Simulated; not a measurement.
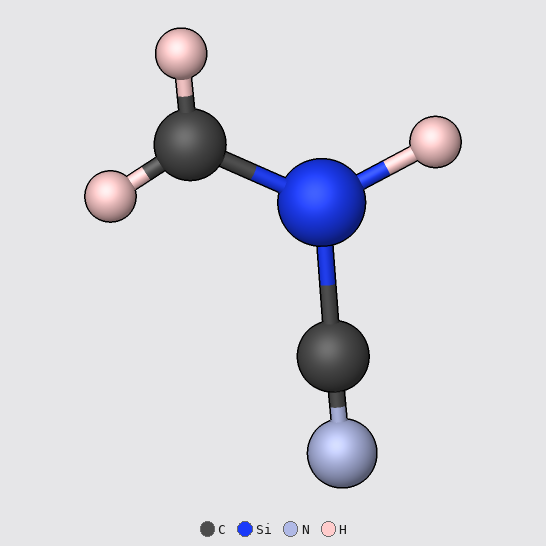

The geometry was computed by an optimisation with PBE0-D4/def2-TZVP. No frequency run is at hand to confirm it as a minimum. Level of theory: RKS PBE0-D4/def2-TZVPP.

Q: What is the LUMO energy (Kohn–Sham orbital)?

A: −2.30 eV.

Q: What is the dispersion correction?

A: −11.2 kJ/mol.

Q: What is the HOMO energy (Kohn–Sham orbital)?

A: −7.29 eV.

The PBE0-D4/def2-TZVPP run behind this (7 atoms in its input) took 1.3 s on 2 threads of Intel Xeon 6975P-C. The host was shared, and the program was a development build.
